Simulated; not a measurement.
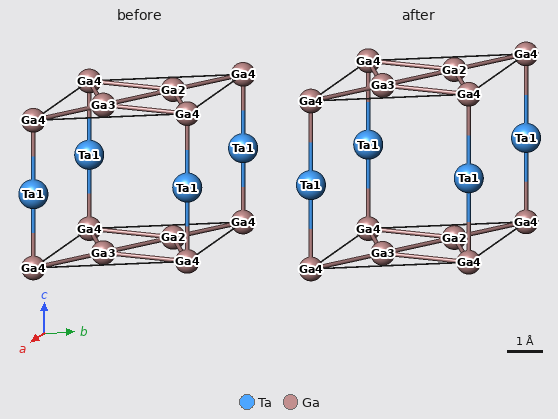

The structure of a crystal of TaGa$_{3}$ (a generated structure, set up in P6/mmm) (coarse preliminary run) before (left) and after (right) a relaxation, at one scale.

Style: ball-and-stick. Shown: the cell of the calculation, slightly off an axis.

Level of theory: DFT PBE, scalar-relativistic, plane waves, PAW.

The input:
```yaml
crystal:
  lattice:
    - [4.48208237, 0.0, 0.0]
    - [-2.24104119, 3.8815972, 0.0]
    - [0.0, 0.0, 4.41415585]
  atoms:
    - { symbol: Ta, position: [0.0, 0.0, 0.5] }
    - { symbol: Ga, position: [0.33333333, 0.66666667, 0.0] }
    - { symbol: Ga, position: [0.66666667, 0.33333333, 0.0] }
    - { symbol: Ga, position: [0.0, 0.0, 0.0] }
basis:
  ecutwfc: 420
kpoints:
  mp_grid: { grid: [6, 6, 4] }
hamiltonian:
  xc: pbe
scf:
  occupations: { method: gaussian, width: 0.1 }
  lower_state_search: "off"
output:
  forces: true
  stress: true
  eigenvalues: true
relax:
  adjacent_minimum: "off"
  f_tol: 0.04
  max_steps: 70
  cell: { stress_tol: 0.4 }
```

Command:
```bash
dft run input.yaml --threads 1 --pin off --max-ram 2560MiB --backend cpu --events-out ev --progress --plain --runs-dir out
```

Q: Describe what moved and what it gained.

A: No atom moves by more than 0.005 Å relative to the cell. The volume changes by +19.6 %, with a = b 4.482 → 4.597 Å (+2.6 %), c 4.414 → 5.020 Å (+13.7 %). Among the contacts that change: Ta1–Ga4 2.207 → 2.510 Å, Ga2–Ga3 2.588 → 2.654 Å. The space group stays P6/mmm (No. 191). The energy falls by 327 meV per atom in 5 accepted moves (7 points after the start). All forces vanish by symmetry, so only the cell relaxes. Pressure: 19.02 GPa at the start and 0.03 GPa at the end. At 2 points the geometry stayed and the basis and grid were re-selected for the new cell (energy shift of 3.2 meV per atom at most each time). Cost: 29 s on 1 thread of Arm Neoverse V2, with other jobs on the host, peak memory 0.38 GiB.
